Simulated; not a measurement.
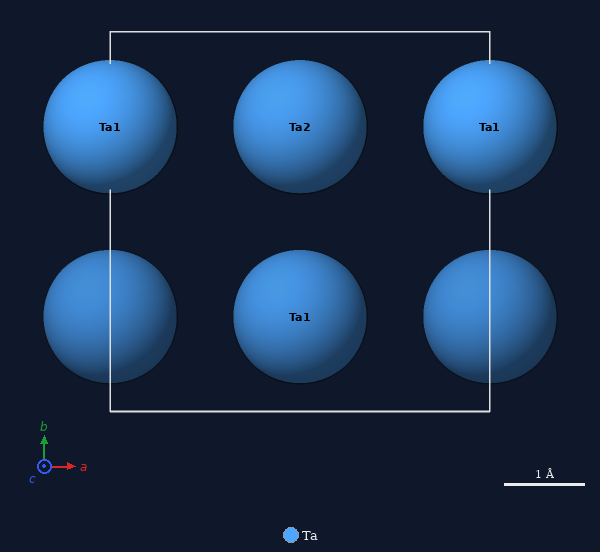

The structure (spheres-only view of the cell 2 times as large as that of the calculation, set on its symmetry axes, along the c axis; atoms are numbered from 1 in the order of the input).

Ta: single-point calculation

- system: Ta (2 atoms in the cell)
- method: DFT, PBE, all-electron PAW with datasets made for the crystal, scalar-relativistic

It belongs to a series of runs on one base structure; here: volume scaled by 0.76, crystal datasets.

### Input
```yaml
crystal:
  lattice:
    - [-2.3979977348, 2.3979977348, 1.3007788462]
    - [2.3979977348, -2.3979977348, 1.3007788462]
    - [2.3979977348, 2.3979977348, -1.3007788462]
  atoms:
    - { symbol: Ta, position: [-0.375, -0.125, -0.25] }
    - { symbol: Ta, position: [0.375, 0.125, 0.25] }
kpoints:
  mp_grid: { grid: [17, 17, 17] }
scf:
  occupations: { method: fermi_dirac, width: 0.1 }
hamiltonian:
  xc: pbe
  pseudopotentials: { kind: all_electron, datasets: crystal }
output:
  forces: true
  stress: true
  eigenvalues: true
```

Machine: 1 thread of Intel Xeon (Sapphire Rapids), 64 GiB of memory available, shared host.

Command:
```bash
dft run input.yaml --threads 1 --pin off --max-ram 2048MiB --backend cpu --events-out ev --progress --plain --runs-dir out
```

### What the program printed
```
hamiltonian.pseudopotentials.datasets: crystal makes datasets for this crystal and solves the spheres of its atoms anew in each pass: cutoff 300.0 eV, the density's 1200.0 eV; recipe 4c17bb8d8f7d.33, for an error of 0.50 meV an atom under PBE, 1.0 meV for the cell; an energy difference from a run of another recipe may be off by several times the error for the cell, under r2SCAN by more, where some 0.1 meV an atom stays at smaller errors; Ta in spheres of 1.238 Å, 13 of its electrons in bands, 14 on its site; only band paths and densities of states list, in semicore columns, the levels of the semicore shells that are solved separately: 4f of Ta
band count auto-derived: 21 (N_el = 26.0; filled up to band 13; 17 by the electrons, moments and atoms)
Engine: dft, x86_64-unknown-linux-gnu
Pseudopotentials: kind: all_electron
Pseudopotential: Ta, paw, valence charge 27, recommended cutoff 300 eV (normal), crystal/all_electron/pbe/scalar/gaussian/Ta, Koelling and Harmon's equation, gaussian nucleus
Functional definition: PBE
  parameter kappa = 0.804
  parameter beta = 0.06672455060314922
  exchange = pbe_x(kappa = kappa, mu = beta*pi^2/3)
  correlation = pbe_c(beta = beta)
Error: memory limit exceeded: the `scf loop` phase needs 2.83 GiB against the run's memory maximum of 2.00 GiB; largest carriers: site augmentations 2.41 GiB, unmodelled-tail allowance 0.28 GiB, ion tables 0.06 GiB, wavefunctions 0.04 GiB, density mixer 0.02 GiB; this run sums exchange and correlation above basis.xc_grid: 1 (its plan line states the level, which a resume's fixed deck keeps): xc box scratch, where this phase holds it, is freed by typing basis.xc_grid: 1 where that is served, the dense box, on which forces and the stress change with where the atoms sit on the grid; above 1 it holds sets of fields, each of the dense FFT grid's size, one where xc_sum_sets_ram_shed is told, and more where that grid is small for the threads, which a lower --threads can ease, or where more sets divide its points along the first axis more evenly among the threads; basis.xc_grid: 2 can take less where it holds more than four sets; beside a kernel that the sum folds it holds no such fields, which stand under nonlocal-correlation fold; on files that bring a core charge a lower level frees more under converged xc re-evaluation or converged xc re-evaluation excess, where this phase holds it, and far more under ion tables or, behind the SCF, source scf tables, which hold that charge on the exchange–correlation grid, the cube of the level in points for each point of the dense grid (where the key is left out runs that use forces, runs that use the stress, dielectric runs by a finite field, finite-displacement phonons, runs of phonons.displacement_patterns under a GGA or a meta-GGA, phonons by method: dfpt, dielectric runs by the response, runs on support functions, runs on PAW files under a meta-GGA or a hybrid on one, runs at kind: all_electron or under a hybrid on a GGA, runs under a text's formulas of a gradient, and runs on PAW files that evaluate rPW86 or Becke's exchange or LYP's correlation can take a finer level, which can go by the root key accuracy; a number is taken as typed; a frozen pass over a finer state takes that state's level too); a lower level also moves a phonon response's frequencies, a U that a linear-response series measures and a field's Born charges, by the response (dielectric, § Limitations, in the input reference) or by a finite field; with basis.ecutrho_ratio left out a phonons.method: dfpt run under a GGA can take a denser grid at level 1, and more memory; under checkpoint.post_process_only, output.atomic_orbital_hamiltonian's pass stands at its saved state's level: that level is lowered only in the run that saves the state, and a lower --threads takes less chiefly on a dense grid that is small for the threads; these 21 bands are the automatic count; the count by the electrons, moments and atoms is 17; an scf.n_extra_bands on which a cell solves 17 bands in all can need less memory (or more, where it leaves more of the atoms' orbitals to be made) and can leave out the levels over it with their charge, which can shift the free energy and, with no warning, what is differenced from one; wavefunction blocks cannot be spilled: a run that solves its atoms' spheres anew in each pass reads every wavefunction block at once
with nothing else changed it takes a maximum of at least 2.83 GiB, with nothing to spare, and 3.11 GiB leaves up to a tenth: --max-ram 3.11GiB where that set the maximum, else more of the term that did, and with no share typed, where 3.11 GiB is over 0.88 of the host's memory or its container's limit, a share of 0.88 or more that holds the maximum too (--max-ram-frac F), where one does; The budget is ten elevenths of this run's memory maximum, which was set by `override`, `--max-ram`. Only more of that lifts it, as far as the next of its terms, where there is one: `probe`, the memory found free on the host or within its container's limit (plus what this process already holds); `hard-limit-fraction`, `--max-ram-frac`'s share of the host's memory or its container's limit, at most the whole. Or run on fewer --threads (every phase holds memory for each worker), or reduce the deck (k-points, bands, cutoff, basis.xc_grid; a resume cannot: its deck is fixed); --dry-run prints the memory plan (there is none under scf.eigensolver.kind: dense, nor of a phonons: deck that is refused for the q-mesh of its integrals; under relax.cell it leaves out what runs after the relaxation; the manual's page Python interface lists what else it leaves out, under The engine at run.memory_plan())
```

### Outcome

```json
{"quantity": "outcome", "value": "refused by the program"}
{"quantity": "space group (tolerance 0.01 Å)", "value": "I4₁/amd (141)"}
```

### What went wrong

The program refused the input: “memory limit exceeded: the `scf loop` phase needs 2.83 GiB against the run's memory maximum of 2.00 GiB; largest carriers: site augmentations 2.41 GiB, unmodelled-tail allowance 0.28 GiB, ion tables 0.06 GiB, wavefunctions 0.04 GiB, density mixer 0.02 GiB …”

Timing: the run behind this (2 atoms in its input) lasted 0.55 s of wall time on one thread of Intel Xeon Platinum 8488C (Sapphire Rapids). The machine was shared, and the program was a development build.
